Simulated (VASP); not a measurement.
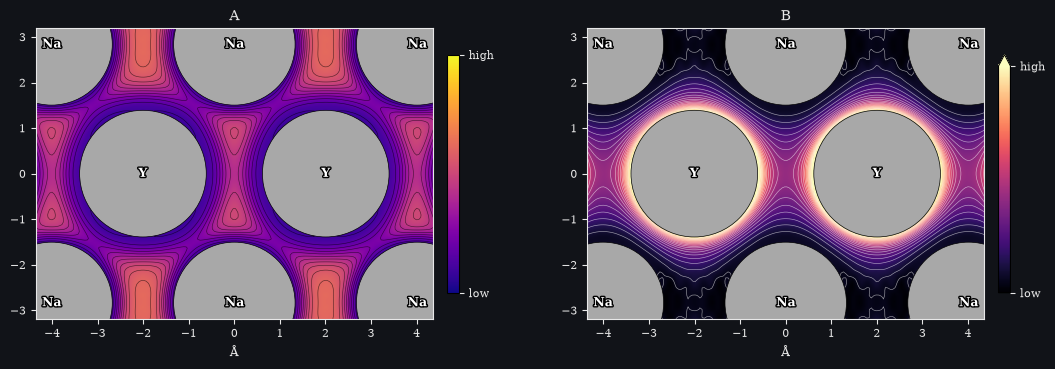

NaY: 2 fields on the (101) plane of the conventional cell, with unlabelled colour scales. Grey discs cover the atomic cores.

Space group Pm-3m; a cell that goes back to a database of computed crystals (as listed there, or changed since), not necessarily the ambient phase; a generated structure, not necessarily the stable one.

Method: VASP 6.6.1, Kohn-Sham DFT of a periodic cell, PBE, VASP PAW PBE potentials, recommended.

### The panels show electron localisation function and valence pseudo-density in some order. Assign them.

Panel A: electron localisation function. Panel B: valence pseudo-density. From the grid: Na–Y (3.47 Å): the density is about 0.07 e/Å³ at the midpoint, with its minimum of 0.06 e/Å³ about 1.3 Å from Na; the ELF is about 0.20 at the midpoint: no shared electron pair shows on this line.

Run time: the PBE single point behind this (2 atoms in its input) needed 80 s (wall time) on one MPI rank of Intel Xeon 6975P-C (Granite Rapids). The command was `mpirun -np 1 vasp_std > vasp.out`. The host was shared with other jobs, which can slow a run.
